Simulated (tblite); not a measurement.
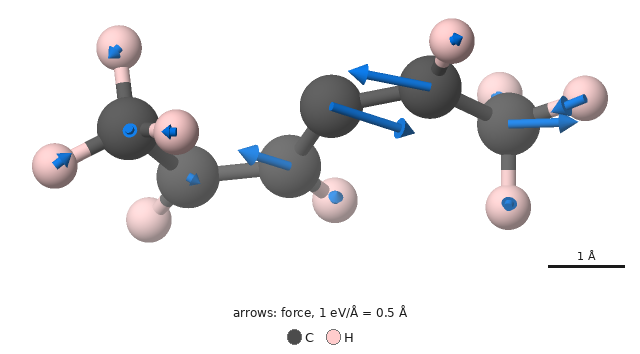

Starting geometry of C6H9 (multiplicity 2) with the computed forces as blue arrows. A ball-and-stick model, seen from a free direction.

The calculation used tblite 0.8.0, GFN2-xTB geometry optimisation, gas phase. 

**Is this structure relaxed? If not, where do the atoms go?**

It isn't relaxed: the largest force vector, on a C atom, is 2.61 eV/Å. The final displacements have little in common with the starting forces (cosine between the two patterns 0.09). Over 151 geometry steps the energy falls by 98.7 kJ/mol. The largest move after the best rigid fit is that of an H atom, 1.91 Å. By element the largest moves are H 1.91 Å, C 1.25 Å. Among the contacts that change: C–C 1.443 → 1.345 Å, C–C 1.338 → 1.291 Å, C–H 1.130 → 1.090 Å, C–C 1.345 → 1.381 Å. Bond angles that change, for instance: C–C–C 124.8° → 178.2°, C–C–C 115.6° → 125.7°, C–C–H 123.7° → 116.5°. Among other motions, groups turn about C–C by about 60°, C–C by about 40°. Cost: 2.3 s on 1 thread of AMD EPYC, on a shared host.
